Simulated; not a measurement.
**C6H6O (vinylfuran) at BLYP/6-31G(d) (spherical functions)**

Aim: the electronic atomisation energy of C6H6O (vinylfuran) at BLYP/6-31G* (spherical functions), from 4 runs. 

The calculation is run with an electronic-structure code.

## (1) The molecule

C6H6O has 13 atoms, charge 0, and is taken as a singlet. SMILES: `C=Cc1ccco1`. Geometry: relaxed at PBE0-D4/def2-TZVP.

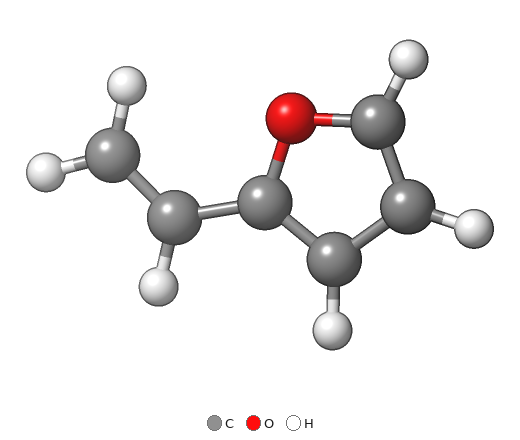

The structure, seen from a chosen angle (carbon grey, oxygen red, hydrogen white).

## (2) The energy at BLYP/6-31G(d) (spherical functions)

job.yaml reads:

```yaml
basis:
  gaussian:
    orbitals: 6-31G_st_-spherical.json
crystal:
  periodic: [false, false, false]
  atoms:
    - {symbol: C, position_ang: [1.598400, 0.733400, 1.772100]}
    - {symbol: C, position_ang: [1.254100, -0.233100, 0.921900]}
    - {symbol: C, position_ang: [0.143000, -0.191300, 0.011000]}
    - {symbol: C, position_ang: [-0.316800, -1.095400, -0.901000]}
    - {symbol: C, position_ang: [-1.454700, -0.508100, -1.518200]}
    - {symbol: C, position_ang: [-1.603500, 0.706800, -0.938200]}
    - {symbol: O, position_ang: [-0.645400, 0.913600, -0.011500]}
    - {symbol: H, position_ang: [1.036900, 1.657700, 1.835900]}
    - {symbol: H, position_ang: [2.453300, 0.619900, 2.426000]}
    - {symbol: H, position_ang: [1.834100, -1.149900, 0.878500]}
    - {symbol: H, position_ang: [0.113200, -2.064000, -1.101100]}
    - {symbol: H, position_ang: [-2.078900, -0.930600, -2.289000]}
    - {symbol: H, position_ang: [-2.313300, 1.506300, -1.071600]}
accuracy: high
hamiltonian:
  xc: {name: BLYP}
output: {orbitals: {seedname: orbitals}}
```

The basis set 6-31G* is read from a file made from the Basis Set Exchange's data (not shown).

On the command line:

```
$ dft run job.yaml --threads 1 --pin off --max-ram 3480MiB --events-out events.jsonl --progress --plain --runs-dir runs
```

The program printed:

```text
Warning: RAYON_NUM_THREADS=1 ignored (pool sized by the plan → 1); use --threads N
Functional definition: BLYP
  name "BLYP"
  parameter beta = 0.0042
  parameter a = 0.04918
  parameter b = 0.132
  parameter c = 0.2533
  parameter d = 0.349
  exchange = b88_x(beta = beta)
  correlation = lyp_c(a = a, b = b, c = c, d = d)
2729 factors; integrals over basis functions are off by at most 7.2e-9 eV
mean field evaluation 1: about -8351.6244 eV, gradient 6.3e1 eV
mean field evaluation 2: about -8345.3610 eV, gradient 7.9e1 eV
mean field evaluation 4: about -8361.8723 eV, gradient 7.7e0 eV
mean field evaluation 8: about -8361.9909 eV, gradient 4.2e-1 eV
mean field evaluation 16: about -8361.9914 eV, gradient 9.6e-5 eV
mean field -8361.99139652 eV, -307.2975158606 hartree, gradient 4.3e-8 eV, S^2 0.000000; 0 other end points of the search recorded, 0 dependent functions left out
reference -8361.99145146 eV, -307.2975178798 hartree; 25, 25 occupied and 85, 85 virtual orbitals, 2729 factors
Total energy: -8361.99145146 eV, -307.2975178798 hartree
```

Run time: 13 s. Hardware: 1 thread of Arm Neoverse V1, shared host; peak memory 0.35 GiB.

## (3) The C atom at the same level

run.yaml reads:

```yaml
crystal:
  periodic: [false, false, false]
  atoms:
    - {symbol: C, position_ang: [0.000000, 0.000000, 0.000000]}
basis:
  gaussian: {orbitals: 6-31G_st_-spherical.json}
accuracy: high
magnetization: {spin_polarized: true, initial_magnetization: 2}
hamiltonian: {xc: {name: BLYP}}
```

The basis set 6-31G* is read from a file made from the Basis Set Exchange's data (not shown).

Run the same way, it converges to -37.82999 Eh (log not shown).

## (4) The H atom

molecule.yaml reads:

```yaml
basis:
  gaussian:
    orbitals: "6-31G*"
crystal:
  periodic: [false, false, false]
  atoms:
    - {symbol: H, position_ang: [0.000000, 0.000000, 0.000000]}
magnetization:
  spin_polarized: true
  initial_magnetization: 1
accuracy: high
hamiltonian:
  xc: {name: BLYP}
```

Run the same way, it converges to -0.49545 Eh (log not shown).

## (5) The O atom, same level

job.yaml reads:

```yaml
crystal:
  periodic: [false, false, false]
  atoms:
    - {symbol: O, position_ang: [0.000000, 0.000000, 0.000000]}
basis:
  gaussian: {orbitals: 6-31G_st_-spherical.json}
magnetization: {spin_polarized: true, initial_magnetization: 2}
hamiltonian: {xc: {name: BLYP}}
accuracy: high
```

The basis set 6-31G* is read from a file made from the Basis Set Exchange's data (not shown).

Run the same way, it converges to -75.04555 Eh (log not shown).

## (6) Summary of results

Level: BLYP/6-31G* (spherical functions).

| quantity | value |
| --- | --- |
| molecule: total energy | -307.29752 Eh |
| molecule: HOMO energy | -4.64 eV |
| molecule: LUMO energy | -1.09 eV |
| molecule: HOMO–LUMO gap | 3.55 eV |
| C atom: total energy | -37.82999 Eh |
| C atom: ⟨S²⟩ | 2.002 |
| H atom: total energy | -0.49545 Eh |
| H atom: ⟨S²⟩ | 0.750 |
| O atom: total energy | -75.04555 Eh |
| O atom: ⟨S²⟩ | 2.002 |
| electronic atomisation energy | 62.568 eV |

What this shows: Taking the molecule apart into free atoms costs 62.57 eV (1443 kcal/mol), before zero-point energy and without spin-orbit coupling.
